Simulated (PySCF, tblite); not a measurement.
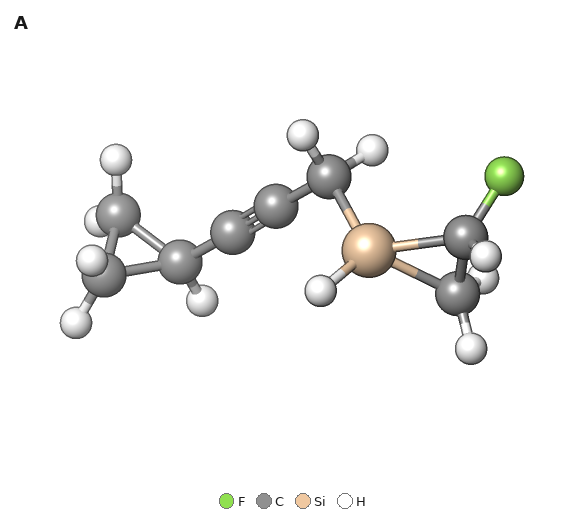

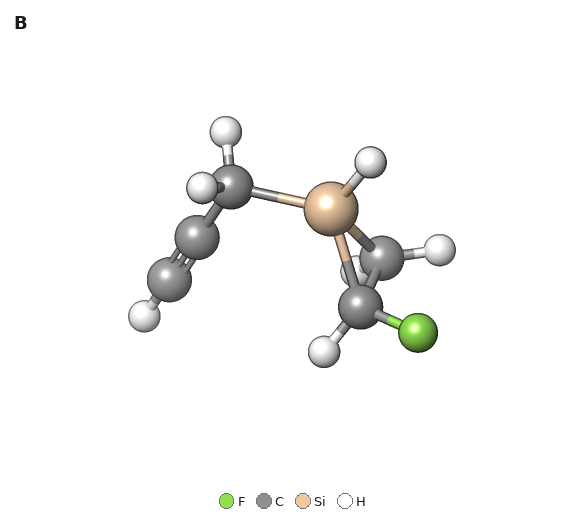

Two related species, optimised with GFN2-xTB; properties computed with PySCF 2.14.0. Both: charge 0, singlet.

### Identify both.

A is C8H11FSi (F[C@@H]1C[Si@@H]1CC#CC1CC1), B is C5H7FSi (C#CC[Si@@H]1C[C@H]1F).

Compare them. With PBE0/pcSseg-1: dipole moment (D), HOMO–LUMO gap (eV), HOMO energy (Kohn–Sham orbital) (eV), shielding of Si (ppm), Hirshfeld charge of Si (e), IAO charge of Si (e). With GFN2-xTB: mean Si–C length (Å), mean Si–H length (Å).

```csv
quantity,A,B
dipole moment (D),2.14,2.10
HOMO–LUMO gap (eV),7.11,7.29
HOMO energy (Kohn–Sham orbital) (eV),−6.63,−6.89
shielding of Si (ppm),462.6,461.8
Hirshfeld charge of Si (e),0.34,0.34
IAO charge of Si (e),0.80,0.79
mean Si–C length (Å),1.895,1.896
mean Si–H length (Å),1.453,1.452
```

Each is one conformer, and GFN2-xTB frequency runs at these geometries show minima.

The geometry is semi-empirical. Around Si such bond lengths and angles can be off by a tenth of an ångström or more and by several degrees, and values that hang on the shape move with them.

Wall time of the runs with 14 to 21 atoms in the input: PBE0/pcSseg-1 NMR shielding in PySCF (2 runs), 21 to 67 s each. They ran on one thread of Arm Neoverse V1. Each time covers all that its run computed. The hosts were shared, so the times are rough.
